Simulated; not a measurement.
H5NO2Si

Input

```
crystal:
  periodic: [false, false, false]
  atoms:
    - {symbol: N, position_ang: [-0.243333, 1.040910, 2.309060]}
    - {symbol: O, position_ang: [-2.839763, 1.141450, 1.148682]}
    - {symbol: O, position_ang: [-0.889392, 2.449049, -0.004781]}
    - {symbol: Si, position_ang: [-1.203200, 1.073752, 0.880314]}
    - {symbol: H, position_ang: [-0.442906, 1.669900, 3.078854]}
    - {symbol: H, position_ang: [0.075245, 0.142473, 2.652403]}
    - {symbol: H, position_ang: [-0.853339, -0.175906, 0.163372]}
    - {symbol: H, position_ang: [-3.291344, 1.855305, 0.676138]}
    - {symbol: H, position_ang: [0.036349, 2.728903, 0.017303]}
basis:
  gaussian: {orbitals: def2-TZVPD}
hamiltonian: {xc: pbe0}
output: {forces: true, orbitals: {seedname: orbitals}}
```

Launched as:

```sh
dft run input.yaml --threads 2 --pin off --max-ram 4350MiB --events-out events.jsonl --progress --plain --runs-dir runs
```

Geometry: B3LYP/6-31G*.

The calculation used an electronic-structure code, isolated molecule in a Gaussian basis; Kohn-Sham density functional theory, functional PBE0.

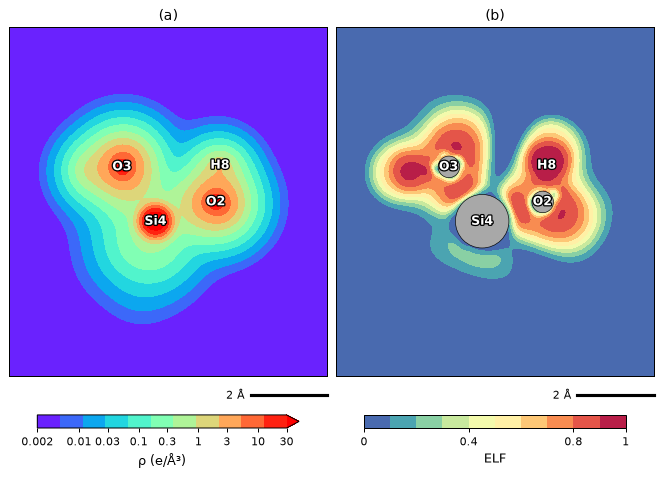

Figure 1. (a) electron density; (b) electron localisation function on the plane of atoms O2, Si4 and O3. Grey discs cover the atomic cores in the ELF map.

Question: Read the bonding off the picture.

Answer:
- The plane passes through O, Si and H nuclei.
- Si–O (1.66 Å): the density is about 1.2 e/Å³ at the midpoint; the ELF peaks at about 0.90 between the atoms: a shared but strongly polarised pair.
- O–H (0.97 Å): ρ is about 3.7 e/Å³ halfway; the ELF climbs to about 1 towards the hydrogen, as it does in any bond to H; a covalent bond by its length.
- The ELF also peaks beside O2 and O3, away from the bonds: lone-pair regions.

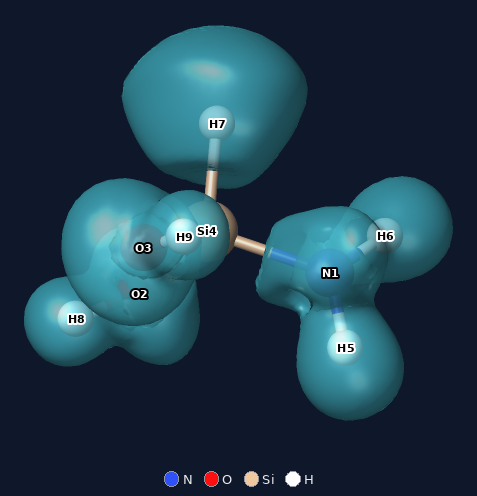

Figure 2. Isosurface of the ELF at 0.75 (cyan), seen from one side. Only the valence region is drawn (cores and ρ < 0.01 e/Å³ removed).

Question: Identify the bonds, lone pairs and shells in this picture.

Answer: At this value the surface marks out one region around a hydrogen nucleus, one joined region spread over several atoms (H, N), in which their bonds and any lone pairs are merged and two joined regions spread over several atoms (H, O), in which their bonds and any lone pairs are merged. Along the contacts the grid gives the following. Si–N (1.72 Å): the ELF peaks at about 0.90 between the atoms, as expected for a shared but strongly polarised pair.

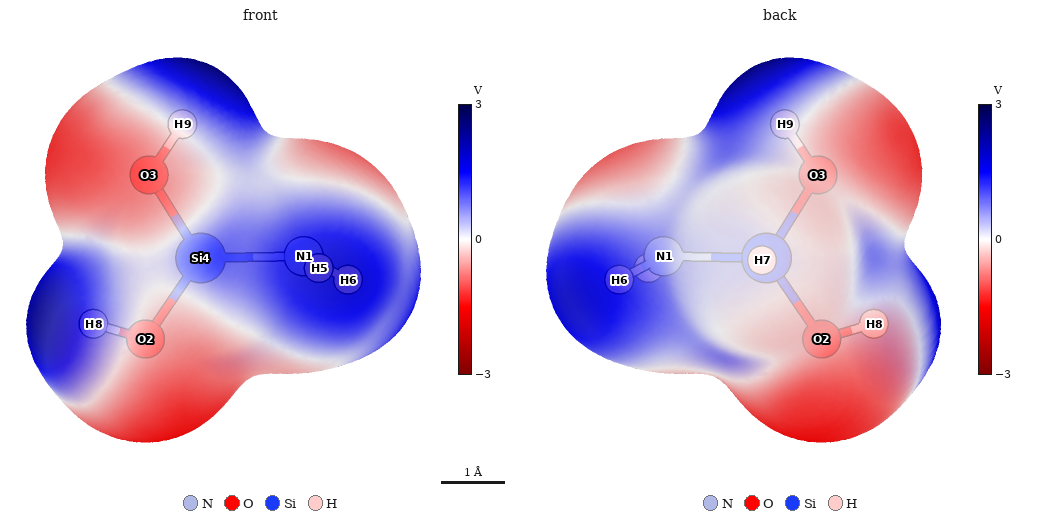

Figure 3. The electrostatic potential painted on the density surface at 0.002 e/bohr³, seen from the front and from behind; the colour scale runs from red (negative) to blue (positive).

Question: Where is the surface potential most negative and most positive?

Answer: The most negative region (about −1.5 V, or −35 kcal/mol for a unit charge) lies over O2, the most positive (about +2.5 V, or +58 kcal/mol for a unit charge) over H9. O2 is a likely acceptor of a hydrogen bond.

Time and hardware: the run behind this (9 atoms in its input) took 4.8 s of wall time on 2 threads of Arm Neoverse V2. The host was shared, so the time is rough. The program was a development build.
